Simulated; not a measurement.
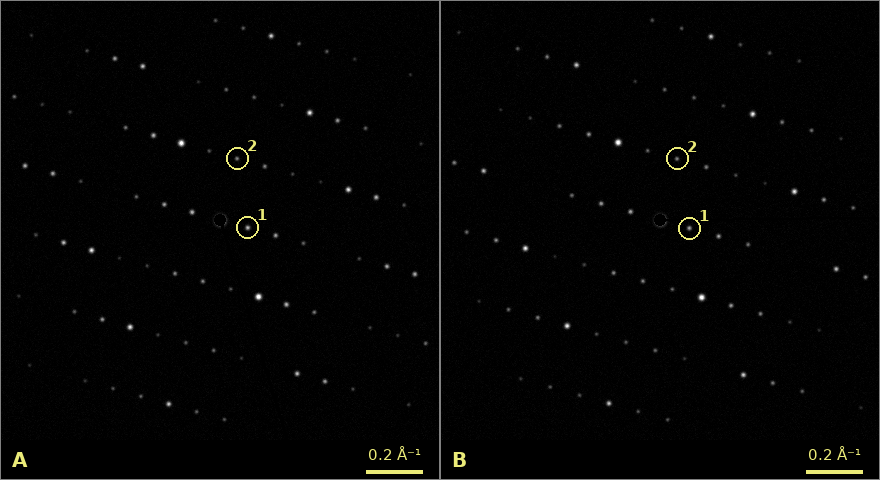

Kinematic electron diffraction patterns (200 kV, B = 0.5 Å², same scale) along [100] of the run's own cell, for the start and the end of one relaxation of Sb2I3 with the program, DFT PBE, scalar-relativistic, plane waves, PAW. k mesh 12×12×4. The start is a generated model structure, and the relaxation ends in the nearest stationary point of its symmetry, not necessarily the ground state. Spot 1 is 0 0 -1 and spot 2 is 0 1 0 in both.

Start structure:

```
CELL_PARAMETERS angstrom
5.03849 0.00000 0.00000
-2.51925 4.36346 0.00000
0.00000 0.00000 9.08043
ATOMIC_POSITIONS crystal
Sb 0.33333 0.66667 0.16438
Sb 0.66667 0.33333 0.83562
I 0.00000 0.00000 0.00000
I 0.33333 0.66667 0.68868
I 0.66667 0.33333 0.31132
```

Q: Which pattern belongs to the start structure, and which to the relaxed one?

A: B is the start: its cell gives d(1) = 9.080 Å, d(2) = 4.363 Å and an angle of 90.0°. A is the relaxed structure, with d(1) = 9.580 Å (+5.5 %), d(2) = 4.348 Å (-0.4 %) and 90.0°.

Q: Name reflections whose intensity changes strongly on relaxation.

A: 0 1 -5 goes from 7.9 to 19 % of the strongest spot; 0 1 3 goes from 9.8 to 20 % of the strongest spot; 0 2 -3 goes from 5 to 10 % of the strongest spot.

Q: What did the relaxation do to the structure and the energy?

A: The volume changed by +4.8 % to 41.83 Å³ an atom; with the mean shift removed, the atoms moved by up to 0.11 Å relative to the cell; the space group stayed P-3m1 (No. 164); the free energy fell by 1.9 meV an atom. Relaxed cell: a = 5.021 Å, b = 5.021 Å, c = 9.580 Å, α = 90.00°, β = 90.00°, γ = 120.00°.

Time and hardware: the PBE cell relaxation behind this (5 atoms in its input) took 3.5 min on one thread of Intel Xeon 6975P-C (Granite Rapids), with a peak memory of 0.81 GiB. Command: `dft run input.yaml --threads 1 --pin off --max-ram 2560MiB --backend cpu --events-out ev --progress --plain --runs-dir out`. The host was shared, so the time is rough. The program was a development build.
